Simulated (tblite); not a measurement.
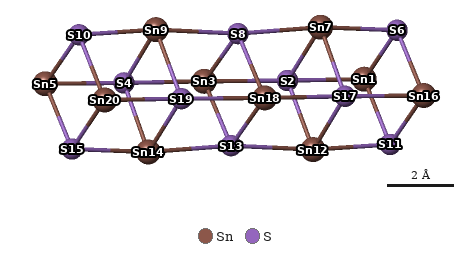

*The structure (ball-and-stick view, seen at a tilt; atoms are numbered from 1 in the order of the input). Sticks mark near contacts.*

Bond lengths as drawn: S–Sn 2.52 to 2.95 Å.

Frequency calculation of Sn$_{10}$S$_{10}$

System: Sn$_{10}$S$_{10}$ (2x2x5 SnS rock-salt block).
Method: GFN2-xTB harmonic vibrations, gas phase (tblite 0.8.0).

Input:
```
{"job": {"kind": "ir", "xc": "GFN2-xTB", "basis": "xTB"}, "charge": 0, "multiplicity": 1}
Sn    -1.270248    -1.270112    -5.698622
S     -1.229855    -1.228582    -2.923653
Sn    -1.293003    -1.292120     0.000508
S     -1.227575    -1.227707     2.924283
Sn    -1.271456    -1.270556     5.698062
S     -1.251142     1.252115    -5.684172
Sn    -1.342712     1.341055    -2.944587
S     -1.228117     1.228328     0.000362
Sn    -1.340743     1.342184     2.942682
S     -1.252306     1.252318     5.683935
S      1.252096    -1.251562    -5.684705
Sn     1.339869    -1.340837    -2.943079
S      1.228557    -1.227827    -0.000888
Sn     1.342112    -1.340593     2.944898
S      1.251191    -1.251580     5.684191
Sn     1.271433     1.270370    -5.698544
S      1.227079     1.228541    -2.924867
Sn     1.293198     1.292457    -0.000474
S      1.229150     1.229223     2.923907
Sn     1.269384     1.271290     5.698942
```

The first line tells a small driver script what to run in tblite; the rest is the geometry in Å.

Hardware: 2 CPU threads, shared host.

Run as:
```bash
OMP_NUM_THREADS=2 python <driver script> task.json out
```

What the program printed:
```
mode    cm-1     km/mol
  1     -26.9      0.00
  2     -14.3      2.09
  3      16.3      0.00
  4      19.9      0.00
  5      22.9      0.08
  6      33.3      3.11
  7      35.3     10.25
  8      44.9      0.00
  9      46.4      0.00
 10      50.8      0.00
 11      54.8      0.00
 12      61.3      0.00
 13      67.3      0.00
 14      69.6     11.41
 15      70.9      0.00
 16      79.2      0.21
 17      79.6      0.02
 18      79.7      1.95
 19      80.2      6.47
 20      86.1      0.00
 21      92.0      0.01
 22      93.9      3.14
 23     108.9      0.04
 24     113.1    102.66
 25     115.5      0.03
 26     119.9      0.00
 27     126.7      0.00
 28     146.7    111.31
 29     149.0      0.00
 30     160.7      0.09
 31     160.9      0.00
 32     175.3      0.02
 33     175.9     45.09
 34     176.7      0.04
 35     189.0      0.00
 36     193.8      0.01
 37     194.4      0.02
 38     198.4    903.95
 39     219.1      0.00
 40     229.0      0.50
 41     229.9      0.02
 42     232.1     38.89
 43     233.4      0.04
 44     259.9      0.83
 45     262.1      5.81
 46     265.6      0.00
 47     273.7      0.01
 48     276.2     58.37
 49     280.8    225.88
 50     289.3      8.30
 51     290.2      1.98
 52     290.6      6.87
 53     291.0    227.89
 54     293.3      0.01
```

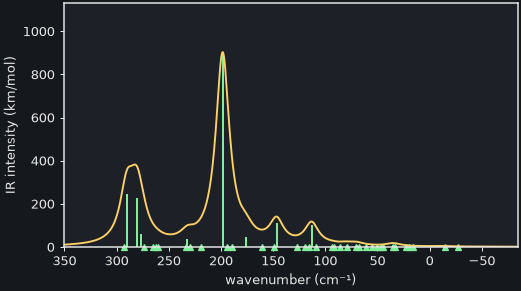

*Harmonic infrared spectrum, unscaled: sticks (degenerate modes added up, dark ones marked on the axis) with a Lorentzian envelope of 16 cm⁻¹ full width, scaled to the tallest stick; imaginary modes are drawn at negative wavenumbers.*

54 modes from 27i to 293 cm⁻¹, 2 imaginary beyond 8i (27i, 14i cm⁻¹): not a minimum. The strongest line is at 198 cm⁻¹ (904 km/mol).

Summary:

| quantity | value |
| --- | --- |
| outcome | converged |
| total energy | −1489.5548 eV |
| zero-point energy | 11.3020 kcal/mol |
| wall time | 10 s (CPU time 12 s) |
| peak memory | 0.21 GiB |

Hardware used: 2 threads of Arm Neoverse V1. The machine was shared with other jobs.
